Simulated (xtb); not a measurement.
**CH6GeOZn (SMILES [CH3][Zn][O][GeH3]) at GFN2-xTB**

Aim: the solvation energy at fixed shape (ALPB, dioxane) of CH6GeOZn at GFN2-xTB, from 2 runs. 

Program for the calculation: xtb 6.7.1 later snapshot.

1 further run of the same task is left out (set aside as unsound or not needed).

## (1) The structure to begin with

CH6GeOZn has 10 atoms, charge 0, and is taken as a singlet. SMILES: `[CH3][Zn][O][GeH3]`. Geometry: a GFN2-xTB relaxation, a rough one for these elements and not checked as a minimum.

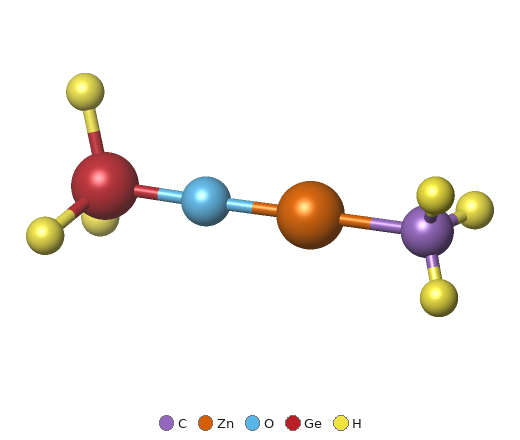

The structure, seen from a chosen angle (carbon purple, zinc orange, oxygen blue, germanium red, hydrogen yellow).

## (2) The charge distribution at GFN2-xTB

mol.coord reads:

```
$coord
     -1.556019388278      4.259707246564     -2.615305367437  c
     -0.481502216555      1.173671101483     -0.790718102327  zn
      0.549570151564     -1.492921432977      0.871995222947  o
      1.493639528904     -4.089915354266      2.515981362327  ge
     -0.250143047117      4.695629268993     -4.129750780973  h
     -1.613996185782      5.861571390625     -1.342707103330  h
     -3.418476764926      4.025551282462     -3.429399381926  h
      4.285634288994     -3.847293417126      3.022975984303  h
      0.033221385271     -4.186178003055      4.960474385359  h
      0.958091145185     -6.399822082703      0.936453781058  h
$end
```

The run is started by

```bash
xtb mol.coord --esp --gfn 2 --parallel 1 > xtb.out 2> xtb.err
```

Standard output, cut to the lines that bear on the results:

```text
* xtb version 6.7.1
[...]
          :  # basis functions                  28          :
[...]
          :  # electrons                        22          :
[...]
          :  Hamiltonian                  GFN2-xTB          :
[...]
          :  net charge                          0          :
          :  unpaired electrons                  0          :
[...]
   *** convergence criteria satisfied after 13 iterations ***
[...]
         ::                     SUMMARY                     ::
         :::::::::::::::::::::::::::::::::::::::::::::::::::::
         :: total energy             -11.739085757408 Eh    ::
         :: gradient norm              0.000744619354 Eh/a0 ::
         :: HOMO-LUMO gap              4.344378654003 eV    ::
         ::.................................................::
         :: SCC energy               -11.823984279778 Eh    ::
         :: -> isotropic ES            0.078626788514 Eh    ::
         :: -> anisotropic ES          0.000231211174 Eh    ::
         :: -> anisotropic XC          0.003638854887 Eh    ::
         :: -> dispersion             -0.004498025718 Eh    ::
         :: repulsion energy           0.084898522370 Eh    ::
         :: add. restraining           0.000000000000 Eh    ::
         :: total charge               0.000000000000 e     ::
         :::::::::::::::::::::::::::::::::::::::::::::::::::::
[...]
        11        2.0000           -0.4009497             -10.9104 (HOMO)
        12                         -0.2412967              -6.5660 (LUMO)
[...]
     #   Z          covCN         q      C6AA      α(0)
     1   6          3.613    -0.181    24.629     7.164
     2  30          1.595     0.331   121.154    21.501
     3   8          1.519    -0.492    22.831     6.445
     4  32          3.613     0.223   167.719    23.278
     5   1          0.925     0.073     2.054     2.241
     6   1          0.925     0.073     2.053     2.240
     7   1          0.925     0.073     2.054     2.241
     8   1          0.936    -0.033     3.695     3.005
     9   1          0.936    -0.034     3.707     3.011
    10   1          0.936    -0.033     3.701     3.008
[...]
     #   Z sym  total        # sym  WBO       # sym  WBO       # sym  WBO
 ---------------------------------------------------------------------------
     1   6      3.947 --     7      0.969     5      0.968     6      0.968
                             2      0.879     3      0.162
     2  30      1.751 --     1      0.879     3      0.781
     3   8      2.283 --     4      1.212     2      0.781     1      0.162
     4  32      3.703 --     3      1.212     9      0.827     8      0.827
                            10      0.827
     5   1      0.994 --     1      0.968
     6   1      0.994 --     1      0.968
     7   1      0.994 --     1      0.969
     8   1      0.995 --     4      0.827
     9   1      0.995 --     4      0.827
    10   1      0.995 --     4      0.827
 ---------------------------------------------------------------------------
[...]
molecular dipole:
                 x           y           z       tot (Debye)
 q only:       -0.373       0.980      -0.600
   full:       -0.418       1.075      -0.669       3.388
molecular quadrupole (traceless):
[...]
          | TOTAL ENERGY              -11.739085757408 Eh   |
          | GRADIENT NORM               0.000744619354 Eh/α |
          | HOMO-LUMO GAP               4.344378654003 eV   |
           -------------------------------------------------
[...]
```

Standard error:

```text
normal termination of xtb
```

Wall time 0.47 s (1 thread of Arm Neoverse N1, shared host).

Atomic charges (e):

```csv
atom,Mulliken
C1,-0.181
Zn2,+0.331
O3,-0.492
Ge4,+0.223
H5,+0.073
H6,+0.073
H7,+0.073
H8,-0.033
H9,-0.034
H10,-0.033
```

## (3) Energy and one-electron properties at GFN2-xTB (ALPB dioxane)

mol.coord is that of step 2.

The run is started by

```bash
xtb mol.coord -u 0 --esp --alpb dioxane > xtb.out 2> xtb.err
```

Standard output:

```text
* xtb version 6.7.1
   ID    Z sym.   atoms
    1    6 c      1
    2   30 zn     2
    3    8 o      3
    4   32 ge     4
    5    1 h      5-10

           -------------------------------------------------
          |                Calculation Setup                |
           -------------------------------------------------

          program call               : xtb mol.coord -u 0 --esp --alpb dioxane
          coordinate file            : mol.coord
          omp threads                :                     1

           -------------------------------------------------
          |                 G F N 2 - x T B                 |
           -------------------------------------------------

      * Hamiltonian:
        H0-scaling (s, p, d)           1.850000    2.230000    2.230000
        zeta-weighting                 0.500000
      * Dispersion:
        s8                             2.700000
        a1                             0.520000
        a2                             5.000000
        s9                             5.000000
      * Repulsion:
        kExp                           1.500000    1.000000
        rExp                           1.000000
      * Coulomb:
        alpha                          2.000000
        third order                    shell-resolved
        anisotropic                    true
        a3                             3.000000
        a5                             4.000000
        cn-shift                       1.200000
        cn-exp                         4.000000
        max-rad                        5.000000

      * Solvation model:               ALPB
        Solvent                        dioxane
        Parameter file                 internal GFN2-xTB/ALPB
        Dielectric constant                2.2099E+00
        Reference state                gsolv [1 M gas/solution]
        Free energy shift                  2.7711E-03 Eh       1.7389E+00 kcal/mol
        Temperature                        2.9815E+02 K
        Density                            1.0300E+00 kg/L
        Solvent mass                       8.8110E+01 g/mol
        Interaction kernel             P16
        Born radius scaling (c1)           1.0859E+00
        Born radii integrator          GBOBC
        Born offset                        0.0000E+00 a0       0.0000E+00 AA
        H-bond correction              true
        Ion screening                  false
        Surface tension                    1.0000E-05 Eh       1.5569E+01 dyn/cm
        Grid points                               230 per atom

          ...................................................
          :                      SETUP                      :
          :.................................................:
          :  # basis functions                  28          :
          :  # atomic orbitals                  27          :
          :  # shells                           15          :
          :  # electrons                        22          :
          :  max. iterations                   250          :
          :  Hamiltonian                  GFN2-xTB          :
          :  restarted?                      false          :
          :  GBSA solvation                   true          :
          :  PC potential                    false          :
          :  electronic temp.          300.0000000     K    :
          :  accuracy                    1.0000000          :
          :  -> integral cutoff          0.2500000E+02      :
          :  -> integral neglect         0.1000000E-07      :
          :  -> SCF convergence          0.1000000E-05 Eh   :
          :  -> wf. convergence          0.1000000E-03 e    :
          :  Broyden damping             0.4000000          :
          :  net charge                          0          :
          :  unpaired electrons                  0          :
          ...................................................

 iter      E             dE          RMSdq      gap      omega  full diag
   1    -11.7364702 -0.117365E+02  0.875E+00    5.27       0.0  T
   2    -11.7580835 -0.216132E-01  0.471E+00    4.99       1.0  T
   3    -11.7441116  0.139718E-01  0.425E+00    4.72       1.0  T
   4    -11.8390000 -0.948884E-01  0.640E-01    4.49       1.0  T
   5    -11.8406001 -0.160010E-02  0.624E-01    4.54       1.0  T
   6    -11.8413043 -0.704188E-03  0.264E-01    4.61       1.0  T
   7    -11.8413427 -0.383952E-04  0.875E-02    4.58       1.0  T
   8    -11.8413559 -0.132264E-04  0.865E-02    4.60       1.0  T
   9    -11.8413667 -0.107507E-04  0.110E-02    4.60       2.9  T
  10    -11.8413667 -0.522187E-08  0.101E-02    4.61       3.1  T
  11    -11.8413672 -0.520532E-06  0.146E-03    4.60      21.6  T
  12    -11.8413672 -0.799561E-08  0.352E-04    4.60      89.7  T
  13    -11.8413672  0.107031E-08  0.366E-04    4.60      86.4  T

   *** convergence criteria satisfied after 13 iterations ***

         #    Occupation            Energy/Eh            Energy/eV
      -------------------------------------------------------------
         1        2.0000           -0.6615368             -18.0013
       ...           ...                  ...                  ...
         5        2.0000           -0.4901495             -13.3376
         6        2.0000           -0.4900874             -13.3360
         7        2.0000           -0.4579607             -12.4617
         8        2.0000           -0.4579246             -12.4608
         9        2.0000           -0.4306769             -11.7193
        10        2.0000           -0.4099716             -11.1559
        11        2.0000           -0.4098345             -11.1522 (HOMO)
        12                         -0.2407025              -6.5498 (LUMO)
        13                         -0.0966867              -2.6310
        14                         -0.0960558              -2.6138
        15                         -0.0927099              -2.5228
        16                         -0.0751001              -2.0436
       ...                                ...                  ...
        27                          1.0075632              27.4172
      -------------------------------------------------------------
                  HL-Gap            0.1691320 Eh            4.6023 eV
             Fermi-level           -0.3252685 Eh           -8.8510 eV

 SCC (total)                   0 d,  0 h,  0 min,  0.007 sec
 SCC setup                      ...        0 min,  0.000 sec (  4.520%)
 Dispersion                     ...        0 min,  0.000 sec (  0.687%)
 classical contributions        ...        0 min,  0.000 sec (  0.166%)
 integral evaluation            ...        0 min,  0.001 sec ( 11.673%)
 iterations                     ...        0 min,  0.004 sec ( 56.602%)
 molecular gradient             ...        0 min,  0.002 sec ( 24.887%)
 printout                       ...        0 min,  0.000 sec (  1.205%)

         :::::::::::::::::::::::::::::::::::::::::::::::::::::
         ::                     SUMMARY                     ::
         :::::::::::::::::::::::::::::::::::::::::::::::::::::
         :: total energy             -11.756475192714 Eh    ::
         :: w/o Gsasa/hb/shift       -11.745975540293 Eh    ::
         :: gradient norm              0.006315390261 Eh/a0 ::
         :: HOMO-LUMO gap              4.602314853880 eV    ::
         ::.................................................::
         :: SCC energy               -11.841373715084 Eh    ::
         :: -> isotropic ES            0.090584683116 Eh    ::
         :: -> anisotropic ES         -0.002067024917 Eh    ::
         :: -> anisotropic XC          0.003555505036 Eh    ::
         :: -> dispersion             -0.004507689154 Eh    ::
         :: -> Gsolv                  -0.018861877061 Eh    ::
         ::    -> Gelec               -0.008362224641 Eh    ::
         ::    -> Gsasa               -0.012641068859 Eh    ::
         ::    -> Ghb                 -0.000629691539 Eh    ::
         ::    -> Gshift               0.002771107977 Eh    ::
         :: repulsion energy           0.084898522370 Eh    ::
         :: add. restraining           0.000000000000 Eh    ::
         :: total charge              -0.000000000000 e     ::
         :::::::::::::::::::::::::::::::::::::::::::::::::::::

           -------------------------------------------------
          |                Property Printout                |
           -------------------------------------------------

    * Orbital Energies and Occupations

         #    Occupation            Energy/Eh            Energy/eV
      -------------------------------------------------------------
         1        2.0000           -0.6615368             -18.0013
         2        2.0000           -0.6086058             -16.5610
         3        2.0000           -0.5999930             -16.3266
         4        2.0000           -0.5052436             -13.7484
         5        2.0000           -0.4901495             -13.3376
         6        2.0000           -0.4900874             -13.3360
         7        2.0000           -0.4579607             -12.4617
         8        2.0000           -0.4579246             -12.4608
         9        2.0000           -0.4306769             -11.7193
        10        2.0000           -0.4099716             -11.1559
        11        2.0000           -0.4098345             -11.1522 (HOMO)
        12                         -0.2407025              -6.5498 (LUMO)
        13                         -0.0966867              -2.6310
        14                         -0.0960558              -2.6138
        15                         -0.0927099              -2.5228
        16                         -0.0751001              -2.0436
        17                         -0.0746392              -2.0310
        18                          0.0317348               0.8635
        19                          0.0812040               2.2097
        20                          0.0817820               2.2254
        21                          0.1584713               4.3122
        22                          0.2045045               5.5649
       ...                                ...                  ...
        27                          1.0075632              27.4172
      -------------------------------------------------------------
                  HL-Gap            0.1691320 Eh            4.6023 eV
             Fermi-level           -0.3252685 Eh           -8.8510 eV

     #   Z          covCN         q      C6AA      α(0)
     1   6          3.613    -0.189    24.799     7.188
     2  30          1.595     0.344   120.982    21.486
     3   8          1.519    -0.551    24.137     6.626
     4  32          3.613     0.229   167.592    23.269
     5   1          0.925     0.093     1.848     2.126
     6   1          0.925     0.093     1.847     2.125
     7   1          0.925     0.093     1.847     2.125
     8   1          0.936    -0.037     3.794     3.045
     9   1          0.936    -0.038     3.802     3.049
    10   1          0.936    -0.038     3.797     3.047

 Mol. C6AA /au·bohr⁶  :       1885.931368
 Mol. C8AA /au·bohr⁸  :      91676.149144
 Mol. α(0) /au        :         74.086870

Wiberg/Mayer (AO) data.
largest (>0.10) Wiberg bond orders for each atom

 ---------------------------------------------------------------------------
     #   Z sym  total        # sym  WBO       # sym  WBO       # sym  WBO
 ---------------------------------------------------------------------------
     1   6      3.945 --     7      0.964     5      0.963     6      0.963
                             2      0.908     3      0.147
     2  30      1.716 --     1      0.908     3      0.716
     3   8      2.211 --     4      1.219     2      0.716     1      0.147
     4  32      3.707 --     3      1.219     8      0.828     9      0.828
                            10      0.828
     5   1      0.991 --     1      0.963
     6   1      0.991 --     1      0.963
     7   1      0.991 --     1      0.964
     8   1      0.995 --     4      0.828
     9   1      0.995 --     4      0.828
    10   1      0.995 --     4      0.828
 ---------------------------------------------------------------------------

Topologies differ in total number of bonds
Writing topology from bond orders to xtbtopo.mol

molecular dipole:
                 x           y           z       tot (Debye)
 q only:       -0.522       1.385      -0.846
   full:       -0.507       1.318      -0.816       4.146
molecular quadrupole (traceless):
                xx          xy          yy          xz          yz          zz
 q only:       -2.004      -1.972       2.627       1.241      -3.363      -0.623
  q+dip:       -0.089      -0.051       0.096       0.040      -0.135      -0.007
   full:       -0.268      -0.230       0.301       0.165      -0.454      -0.033

 ESP plotting routine
 writing <xtb_esp.dat> and <xtb_esp_profile.dat>
 generated          324  surface points
 computing CAO density maxtrix ...
 computing primitive pair data ...
 number of prim pairs        3240
         324  points read.
 computing ESP ...
maximum/minimum/av ESP value :    0.049646   -0.030662    0.017763

           -------------------------------------------------
          | TOTAL ENERGY              -11.756475192714 Eh   |
          | GRADIENT NORM               0.006315390261 Eh/α |
          | HOMO-LUMO GAP               4.602314853880 eV   |
           -------------------------------------------------

------------------------------------------------------------------------
------------------------------------------------------------------------
 total:
 * wall-time:     0 d,  0 h,  0 min,  0.448 sec
 *  cpu-time:     0 d,  0 h,  0 min,  0.448 sec
 * ratio c/w:     1.000 speedup
 SCF:
 * wall-time:     0 d,  0 h,  0 min,  0.007 sec
 *  cpu-time:     0 d,  0 h,  0 min,  0.007 sec
 * ratio c/w:     1.000 speedup
```

Standard error:

```text
normal termination of xtb
```

Wall time 0.47 s (1 thread of Arm Neoverse N1, shared host).

Atomic charges (e):

```csv
atom,Mulliken
C1,-0.189
Zn2,+0.344
O3,-0.551
Ge4,+0.229
H5,+0.093
H6,+0.093
H7,+0.093
H8,-0.037
H9,-0.038
H10,-0.038
```

## (4) Results

At GFN2-xTB:

```
                                        quantity          value
                         gas phase: total energy   -11.73909 Eh
                        gas phase: dipole moment         3.39 D
                          gas phase: HOMO energy      -10.91 eV
                          gas phase: LUMO energy       -6.57 eV
                        gas phase: HOMO–LUMO gap        4.34 eV
                    gas phase: dispersion energy  -11.81 kJ/mol
       gas phase: mean polarisability (D4 model)     74.1 bohr³
                     ALPB, dioxane: total energy   -11.75648 Eh
                    ALPB, dioxane: dipole moment         4.15 D
                      ALPB, dioxane: HOMO energy      -11.15 eV
                      ALPB, dioxane: LUMO energy       -6.55 eV
                    ALPB, dioxane: HOMO–LUMO gap        4.60 eV
                ALPB, dioxane: dispersion energy  -11.83 kJ/mol
       ALPB, dioxane: solvent term in the energy   -49.5 kJ/mol
   ALPB, dioxane: mean polarisability (D4 model)     74.1 bohr³
energy change from gas to solvent at fixed shape      -0.473 eV
```

What this shows: The solvent model (ALPB, dioxane) lowers the energy by 0.47 eV (−45.7 kJ/mol) at the same shape.
